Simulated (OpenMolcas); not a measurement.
# [BH3]− (SMILES [BH3-]): a chain of runs

We compute the energy (UHF/STO-3G), then the energy (CASSCF(3,3)/STO-3G), then a single-point energy (CASPT2(3,3)/STO-3G), then the energy (SC-NEVPT2(3,3)/STO-3G), then the energy (MRCI(3,3)/STO-3G) of [BH3]−. 

The calculation is run with OpenMolcas 26.06.

1 further run of the same task is left out (set aside as unsound or not needed).

## (1) Starting point

[BH3]−: 4 atoms, total charge -1, spin state doublet. As SMILES, `[BH3-]`. The B1–H3 distance was set to 2.194 Å, away from the relaxed value. At this shape a bond of the SMILES string is far longer than usual.

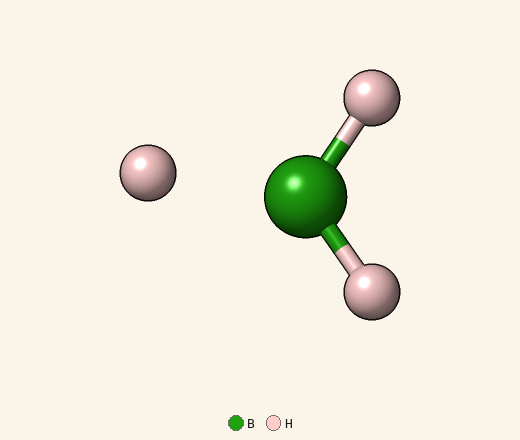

The structure, seen from a chosen angle (boron green, hydrogen pink).

## (2) A single-point energy at UHF/STO-3G (run 1)

Contents of step1.inp:

```
>>> EXPORT MOLCAS_PRINT=2

&GATEWAY
  BasLib
  $CurrDir
  Coord
  4
  bohr
  B      0.89325086     1.52220463    -0.94099479
  H      2.34200940     2.44796256     0.68849715
  H     -0.52766823    -2.19412321     0.22372468
  H     -0.88063505     3.00221923    -1.46875751
  Basis
  STO-3G
  Group
  NoSym

&SEWARD

&SCF
  UHF
  Charge
  -1
  Spin
  2
  Scramble
  0.25
  PrOrbitals
  1 1
```

The basis set STO-3G is read from a file made from the Basis Set Exchange's data (not shown).

On the command line:

```console
$ export MOLCAS_MEM=1860
$ pymolcas step1.inp > step1.log
```

The log of the run:

```text
--- Start Module: gateway ---
[...]
--- Stop Module: gateway /rc=_RC_ALL_IS_WELL_ ---
--- Start Module: seward ---
[...]
      Basis functions            8
--- Stop Module: seward /rc=_RC_ALL_IS_WELL_ ---
--- Start Module: scf ---
[...]
       Convergence after  26 Iterations
[...]
::    Total SCF energy                                -25.7085958072
[...]
      Total spin, S                                     0.7187737341
[...]
      Total electronic charge=    9.000000
      Total            charge=   -1.000000
[...]
      Dipole Moment (debye):
      Origin of the operator (angstrom)=    0.4063    0.7557   -0.4118
                   X=  7.2858E-01               Y=  1.1526E+00               Z= -7.8878E-01           Total=  1.5753E+00
      Center of Charge (angstrom)
[...]
--- Stop Module: scf /rc=_RC_ALL_IS_WELL_ ---
[...]
```

Wall time 1.9 s (1 thread of Arm Neoverse V1, shared host); peak memory 0.37 GiB.

## (3) A single-point energy at CASSCF(3,3)/STO-3G (run 2)

Contents of step2.input:

```
* BH3 CASSCF
>>> EXPORT MOLCAS_PRINT=2
&GATEWAY
BasLib=$CurrDir
Coord
4
bohr
B      0.89325086     1.52220463    -0.94099479
H      2.34200940     2.44796256     0.68849715
H     -0.52766823    -2.19412321     0.22372468
H     -0.88063505     3.00221923    -1.46875751
Basis=STO-3G
Group=NoSym
&SEWARD
&RASSCF
FileOrb=$CurrDir/step1.UnaOrb
Spin=2
Nactel=3 0 0
Inactive=3
Ras2=3
OrbListing=Nothing
OrbAppear=Compact
```

The basis set STO-3G is read from a file made from the Basis Set Exchange's data (not shown).

On the command line:

```console
$ export MOLCAS_MEM=1860
$ pymolcas step2.input > step2.log
```

The log of the run:

```text
--- Start Module: gateway ---
[...]
--- Stop Module: gateway /rc=_RC_ALL_IS_WELL_ ---
--- Start Module: seward ---
[...]
      Basis functions            8
--- Stop Module: seward /rc=_RC_ALL_IS_WELL_ ---
--- Start Module: rasscf ---
[...]
      Number of active orbitals                  3
[...]
      Spin quantum number                      0.5
[...]
      Active orbitals                            3
[...]
      Number of CSFs                             8
[...]
      Number of root(s) required                 1
[...]
      Convergence after  7 iterations
[...]
      printout of CI-coefficients larger than  0.05 for root  1
      energy=     -25.736990
      conf/sym  111     Coeff  Weight
             1  2u0   0.95648 0.91485
             4  udu   0.08531 0.00728
             5  02u   0.08331 0.00694
             7  u02  -0.06091 0.00371
             8  0u2   0.25403 0.06453
      Natural orbitals and occupation numbers for root  1
      sym 1:   1.843616   1.003050   0.153334
      ************************************************************************************************************************
      *                                                    Final results                                                     *
[...]
::    RASSCF root number  1 Total energy:    -25.73699021
[...]
      Total electronic charge=    9.000000
      Total            charge=   -1.000000
[...]
      Dipole Moment (debye):
      Origin of the operator (angstrom)=    0.4063    0.7557   -0.4118
                   X=  6.9615E-01               Y=  1.2676E+00               Z= -7.1073E-01           Total=  1.6114E+00
      Center of Charge (angstrom)
[...]
--- Stop Module: rasscf /rc=_RC_ALL_IS_WELL_ ---
[...]
```

Wall time 1.7 s (1 thread of Arm Neoverse V1, shared host); peak memory 0.37 GiB.

## (4) The energy at CASPT2(3,3)/STO-3G (run 3)

Contents of step3.inp:

```
* BH3 CASPT2

&gateway
  baslib=$CurrDir
  coord
  4
  bohr
  B      0.89325086     1.52220463    -0.94099479
  H      2.34200940     2.44796256     0.68849715
  H     -0.52766823    -2.19412321     0.22372468
  H     -0.88063505     3.00221923    -1.46875751
  basis=STO-3G
  group=NoSym

&seward

&rasscf
  fileorb=$CurrDir/step2.RasOrb
  spin=2
  nactel=3 0 0
  inactive=3
  ras2=3
  orblisting=Nothing
  orbappear=Compact

&caspt2
  imaginary=0.1
  frozen=1
```

The basis set STO-3G is read from a file made from the Basis Set Exchange's data (not shown).

On the command line:

```console
$ export MOLCAS_MEM=1860
$ pymolcas step3.inp > step3.log
```

The log of the run:

```text
--- Start Module: gateway ---
[...]
--- Stop Module: gateway /rc=_RC_ALL_IS_WELL_ ---
[...]
      Basis functions            8
[...]
--- Start Module: rasscf ---
[...]
      Number of active orbitals                  3
[...]
      Spin quantum number                      0.5
[...]
      Active orbitals                            3
[...]
      Number of CSFs                             8
[...]
      Number of root(s) required                 1
[...]
      Convergence after  4 iterations
[...]
      printout of CI-coefficients larger than  0.05 for root  1
      energy=     -25.736990
      conf/sym  111     Coeff  Weight
             1  2u0   0.95648 0.91485
             4  udu   0.08531 0.00728
             5  02u   0.08331 0.00694
             7  u02  -0.06091 0.00371
             8  0u2   0.25403 0.06453
      Natural orbitals and occupation numbers for root  1
      sym 1:   1.843616   1.003050   0.153334
      ************************************************************************************************************************
      *                                                    Final results                                                     *
[...]
::    RASSCF root number  1 Total energy:    -25.73699021
[...]
      Total electronic charge=    9.000000
      Total            charge=   -1.000000
[...]
      Dipole Moment (debye):
      Origin of the operator (angstrom)=    0.4063    0.7557   -0.4118
                   X=  6.9615E-01               Y=  1.2676E+00               Z= -7.1073E-01           Total=  1.6114E+00
      Center of Charge (angstrom)
[...]
--- Stop Module: rasscf /rc=_RC_ALL_IS_WELL_ ---
--- Start Module: caspt2 ---
[...]
      E2 (Variational):          -0.0265953307
      Total energy:             -25.7635855433
[...]
      Reference weight:           0.98790
[...]
::    CASPT2 Root  1     Total energy:    -25.76358554
[...]
```

Wall time 1.7 s (1 thread of Arm Neoverse V1, shared host); peak memory 0.37 GiB.

## (5) A single-point energy at SC-NEVPT2(3,3)/STO-3G (run 4)

Contents of step4.inp:

```
&gateway
baslib
$CurrDir
coord
4
bohr
B      0.89325086     1.52220463    -0.94099479
H      2.34200940     2.44796256     0.68849715
H     -0.52766823    -2.19412321     0.22372468
H     -0.88063505     3.00221923    -1.46875751
basis
STO-3G
group
NoSym
&seward
&rasscf
fileorb
$CurrDir/step2.RasOrb
spin
2
nactel
3 0 0
inactive
3
ras2
3
orblisting
Nothing
orbappear
Compact
&caspt2
sc-nevpt2
frozen
1
```

The basis set STO-3G is read from a file made from the Basis Set Exchange's data (not shown).

On the command line:

```console
$ export MOLCAS_MEM=1860
$ pymolcas step4.inp > step4.log
```

The log of the run:

```text
--- Start Module: gateway ---
[...]
--- Stop Module: gateway /rc=_RC_ALL_IS_WELL_ ---
[...]
      Basis functions            8
[...]
--- Start Module: rasscf ---
[...]
      Number of active orbitals                  3
[...]
      Spin quantum number                      0.5
[...]
      Active orbitals                            3
[...]
      Number of CSFs                             8
[...]
      Number of root(s) required                 1
[...]
      Convergence after  4 iterations
[...]
      printout of CI-coefficients larger than  0.05 for root  1
      energy=     -25.736990
      conf/sym  111     Coeff  Weight
             1  2u0   0.95648 0.91485
             4  udu   0.08531 0.00728
             5  02u   0.08331 0.00694
             7  u02  -0.06091 0.00371
             8  0u2   0.25403 0.06453
      Natural orbitals and occupation numbers for root  1
      sym 1:   1.843616   1.003050   0.153334
      ************************************************************************************************************************
      *                                                    Final results                                                     *
[...]
::    RASSCF root number  1 Total energy:    -25.73699021
[...]
      Total electronic charge=    9.000000
      Total            charge=   -1.000000
[...]
      Dipole Moment (debye):
      Origin of the operator (angstrom)=    0.4063    0.7557   -0.4118
                   X=  6.9615E-01               Y=  1.2676E+00               Z= -7.1073E-01           Total=  1.6114E+00
      Center of Charge (angstrom)
[...]
--- Start Module: caspt2 ---
[...]
      E2 (Variational):          -0.0267733781
[...]
      E2 (Variational):          -0.0267213779
      Total energy:             -25.7637115905
[...]
      Reference weight:           0.98760
[...]
::    SC-NEVPT2 Root  1     Total energy:    -25.76371159
[...]
```

Run time: 1.8 s. Hardware: 1 thread of Arm Neoverse V1, shared host; peak memory 0.37 GiB.

## (6) A single-point energy at MRCI(3,3)/STO-3G (run 5)

Contents of step5.input:

```
>>> EXPORT MOLCAS_PRINT=2

&GATEWAY
  BasLib = $CurrDir
  Coord
  4
  bohr
  B      0.89325086     1.52220463    -0.94099479
  H      2.34200940     2.44796256     0.68849715
  H     -0.52766823    -2.19412321     0.22372468
  H     -0.88063505     3.00221923    -1.46875751
  Basis = STO-3G
  Group = NoSym

&SEWARD

&RASSCF
  FileOrb = $CurrDir/step2.RasOrb
  Spin = 2
  Nactel = 3 0 0
  Inactive = 3
  Ras2 = 3
  OrbListing = Nothing
  OrbAppear = Compact

&MOTRA
  LumOrb
  Frozen = 1

&GUGA
  Electrons = 7
  Spin = 2
  Inactive = 2
  Active = 3
  CIAll = 1

&MRCI
  SDCI
```

The basis set STO-3G is read from a file made from the Basis Set Exchange's data (not shown).

On the command line:

```console
$ export MOLCAS_MEM=1860
$ pymolcas step5.input > step5.log
```

The log of the run:

```text
--- Start Module: gateway ---
[...]
      Basis functions            8
[...]
      Number of active orbitals                  3
[...]
      Spin quantum number                      0.5
[...]
      Active orbitals                            3
[...]
      Number of CSFs                             8
[...]
      Number of root(s) required                 1
[...]
      Convergence after  4 iterations
[...]
      printout of CI-coefficients larger than  0.05 for root  1
      energy=     -25.736990
      conf/sym  111     Coeff  Weight
             1  2u0   0.95648 0.91485
             4  udu   0.08531 0.00728
             5  02u   0.08331 0.00694
             7  u02  -0.06091 0.00371
             8  0u2   0.25403 0.06453
      Natural orbitals and occupation numbers for root  1
      sym 1:   1.843616   1.003050   0.153334
      ************************************************************************************************************************
      *                                                    Final results                                                     *
[...]
::    RASSCF root number  1 Total energy:    -25.73699021
[...]
      Dipole Moment (debye):
      Origin of the operator (angstrom)=    0.4063    0.7557   -0.4118
                   X=  6.9615E-01               Y=  1.2676E+00               Z= -7.1073E-01           Total=  1.6114E+00
      Center of Charge (angstrom)
[...]
       (But an ACPF correction will be computed)
       USE THE DEFAULT ACPF G-VALUE GFAC=  0.28571428571428570
[...]
                      CI ENERGY:   -25.77669594
[...]
                ACPF CORRECTION:    -0.00081440
[...]
      Total electronic charge=    9.000000
      Total            charge=   -1.000000
[...]
     ACPF CORRECTION:     -0.00081440
[...]
  CI State   1     Total energy:    -25.77669594     QDav:     -0.00114959     QACPF:     -0.00081440
[...]
```

Run time: 1.8 s. Hardware: 1 thread of Arm Neoverse V1, shared host; peak memory 0.37 GiB.

## (7) Outcome

| quantity | value |
| --- | --- |
| run 1, UHF/STO-3G: total energy | -25.70860 Eh |
| run 1, UHF/STO-3G: HOMO energy (highest over α and β) | 3.63 eV |
| run 1, UHF/STO-3G: LUMO energy (lowest over α and β) | 16.19 eV |
| run 1, UHF/STO-3G: ⟨S²⟩ | 1.235 |
| run 2, CASSCF(3,3)/STO-3G: total energy | -25.73699 Eh |
| run 3, CASPT2(3,3)/STO-3G: total energy | -25.76359 Eh |
| run 4, SC-NEVPT2(3,3)/STO-3G: total energy | -25.76371 Eh |
| run 5, MRCI(3,3)/STO-3G: total energy | -25.77670 Eh |

⟨S²⟩ (run 1, UHF/STO-3G) is 1.24 where a pure doublet has 0.75: the reference is spin-contaminated. The HOMO (run 1, UHF/STO-3G) lies at positive energy, 3.63 eV: the electron is unbound at this level or held by a compact basis; values depend on the basis.
